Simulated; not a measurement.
# W(110): dipole of the cell against applied field, fitted and tested on a withheld row

System: W(110), 6 W in the cell. Cell as run: a = 2.737, b = 2.737, c = 29.172 Å, angles 90.0, 90.0, 70.5°, 6 atoms. From the study “How W(110) screens a field”.

Method: plane-wave DFT, PBE, built-in PAW; screening of a field by a metal slab. The program's warnings: xc potential rough in thin density. The atoms are held at bulk positions with the tabulated experimental lattice constant.

Results; the value marked ? is withheld:

| applied field (V/Å) | dipole of the cell (e·Å) |
| --- | --- |
| -0.2 | ? |
| -0.1 | -0.0591 |
| -0.05 | -0.0295 |
| 0 | 0.0000 |
| 0.05 | 0.0295 |
| 0.1 | 0.0591 |
| 0.2 | 0.1182 |
| 0.4 | 0.2365 |

What dipole of the cell should the row at applied field = -0.2 V/Å hold? Fit a suitable law to the other rows.

**Law.** In a weak field the induced dipole is proportional to the field, so the points should lie on a straight line whose intercept is the permanent dipole. In symbols, p = c0 + c1 F, with dipole of the cell in e·Å.

**Fit.** Least squares on 7 rows: the means are 0.0857143 for F and 0.0506714 for the value; the sums about the means are Sxx = 0.173571 and Sxy = 0.102607. So c1 = Sxy/Sxx = 0.591152 and c0 = 0.0506714 − c1 × 0.0857143 = 1.2346e-6.

| applied field (V/Å) | computed | fit | computed − fit |
| --- | --- | --- | --- |
| -0.1 | -0.0591 | -0.05911 | 0.00001 |
| -0.05 | -0.0295 | -0.02956 | 0.00006 |
| 0 | 0.0000 | 0.00000 | 0.00000 |
| 0.05 | 0.0295 | 0.02956 | -0.00006 |
| 0.1 | 0.0591 | 0.05912 | -0.00002 |
| 0.2 | 0.1182 | 0.11823 | -0.00003 |
| 0.4 | 0.2365 | 0.23646 | 0.00004 |

The slope, 0.591 e Å²/V, is the response of the cell; times 14.40 eV Å it is a polarisability volume α of 8.51 Å³. Over the cell's area of 7.061 Å², 4πα/A = 15.1 Å, which in a slab model is d (1 − 1/ε).

**Prediction.** At applied field = -0.2 V/Å the law predicts -0.11823 e·Å. The computed value is -0.1182 e·Å, within one unit of its last digit of the prediction. The row lies beyond the fitted rows, so this is an extrapolation. The miss is of the size of the rounding of the printed values.

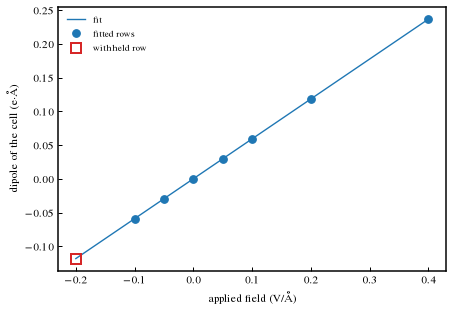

The rows, the fitted law and the withheld row.

Wall times in the study that this comes from, which may hold more runs than are used here (SCF, PBE, W, 6 atoms, k-mesh 20×20×1, cutoff 420 eV): 8 runs, 24 to 28 s each, on 2 threads of AMD EPYC 9R45 (Zen 5), shared host.

[Hosts, paths, dates, database ids (printed as entryN), source tags and the programs' standing remarks are cut or masked in the printed files.]

[Maps of the electrostatic potential energy from the program leave out the sawtooth potential of an applied field or a dipole correction, so their vacuum need not be flat; planar profiles and work functions include it.]
